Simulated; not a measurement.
Input

```
crystal:
  periodic: [false, false, false]
  atoms:
    - {symbol: Al, position_ang: [-0.681369, -0.656673, -0.631977]}
    - {symbol: C, position_ang: [0.569088, -1.355772, 0.874005]}
    - {symbol: Cl, position_ang: [0.018303, -1.258048, -2.506352]}
    - {symbol: Cl, position_ang: [-2.685001, -0.805856, -0.059144]}
    - {symbol: H, position_ang: [0.368812, 0.076131, 0.394087]}
    - {symbol: Si, position_ang: [0.029828, 1.841826, -0.302177]}
    - {symbol: H, position_ang: [0.338569, -1.132778, 1.915976]}
    - {symbol: H, position_ang: [1.645968, -1.369973, 0.705200]}
    - {symbol: H, position_ang: [0.196399, -2.374305, 0.673169]}
    - {symbol: H, position_ang: [-0.372832, 2.503335, 0.966998]}
    - {symbol: H, position_ang: [-0.860507, 2.324544, -1.397381]}
    - {symbol: H, position_ang: [1.432643, 2.207769, -0.632404]}
basis:
  gaussian: {orbitals: def2-TZVPP}
hamiltonian: {xc: pbe0, dispersion: d4}
output: {orbitals: {seedname: orbitals}}
```

Run with:

```sh
dft run in.yaml --threads 8 --pin off --events-out ev --progress --plain --max-ram 19148MiB
```

A transition-state structure; geometry: PBE0-D4/def2-TZVP.

Theory: RKS PBE0-D4/def2-TZVPP.

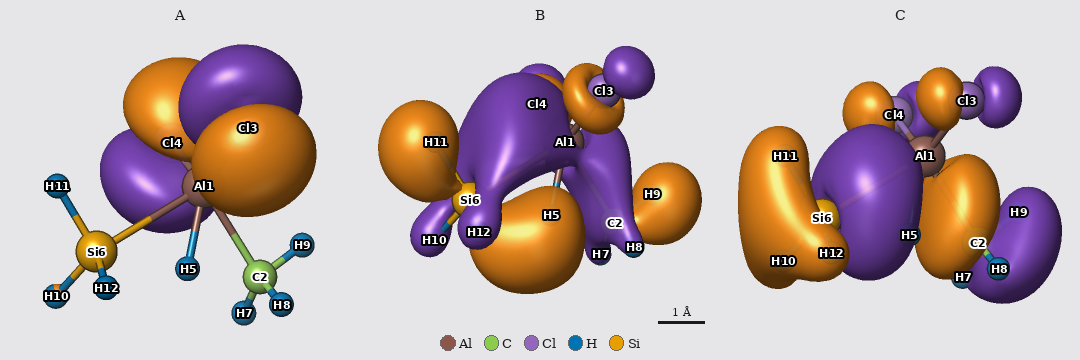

CH₇AlCl₂Si. Three frontier orbitals at ±0.08 Å⁻³ᐟ² (orange and purple are the two phases), in no order.

> Which picture is the HOMO−1, the HOMO and the LUMO?

A is the HOMO−1 (−9.15 eV). By Hirshfeld shares it lies mainly on Cl3 (about 45 %) and Cl4 (about 45 %); largely a combination of lone pairs on Cl3 and Cl4. C is the HOMO (−7.24 eV). By Hirshfeld shares it lies mainly on Si6 (about 30 %), C2 (about 25 %), Al1 (about 15 %) and H5 (about 5 %). B is the LUMO (−1.39 eV). It lies mainly on Si6 (about 25 %), Al1 (about 20 %), H5 (about 15 %), C2 (about 10 %), H11 (about 10 %), Cl3 (about 5 %) and Cl4 (about 5 %).

> What is the HOMO–LUMO gap?

5.85 eV between the orbital energies.

The PBE0-D4/def2-TZVPP run behind this (12 atoms in its input) took 3.2 s of wall time on 8 threads of AMD EPYC 7R43. The host was shared, so the time is rough. The program was a development build.
